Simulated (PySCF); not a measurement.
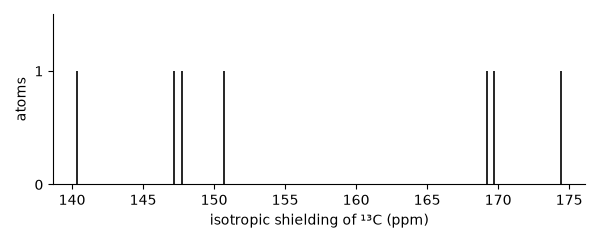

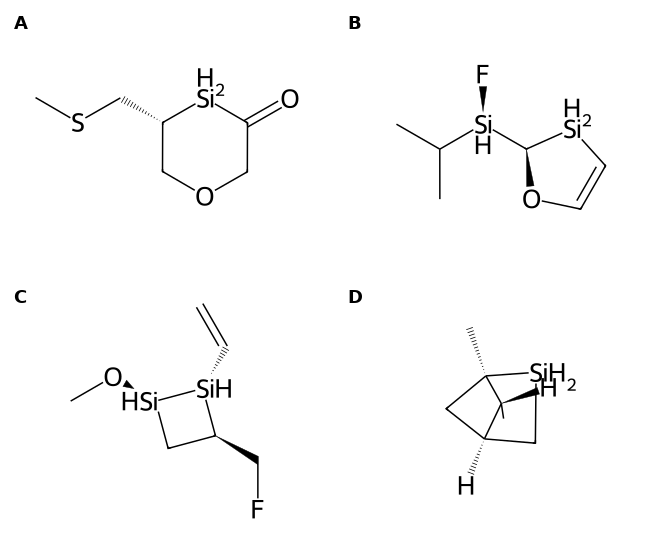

The sticks are computed shieldings of one of the molecules, for one fixed geometry (GFN2-xTB) with near-equal lines merged to their mean. Low shielding means a high chemical shift. Method: GIAO PBE0/pcSseg-1 NMR shielding, non-relativistic, gas phase (PySCF 2.14.0).

Which molecule gives this pattern?

Answer. D, `C[C@@H]1[C@H]2C[SiH2][C@]1(C)C2`. Its 7 C atoms give lines at 140.4, 147.2, 147.8, 150.7, 169.2, 169.7, 174.4 ppm.

The geometry is semi-empirical. Around Si such bond lengths and angles can be off by a tenth of an ångström or more and by several degrees, and values that hang on the shape move with them.

Cost: 4 timed runs behind this (PBE0/pcSseg-1 NMR shielding; inputs of 22 to 23 atoms) needed 76 s to 2.5 min of wall time each, on one thread of Arm Neoverse N1. The hosts were shared with other jobs, which can slow a run.
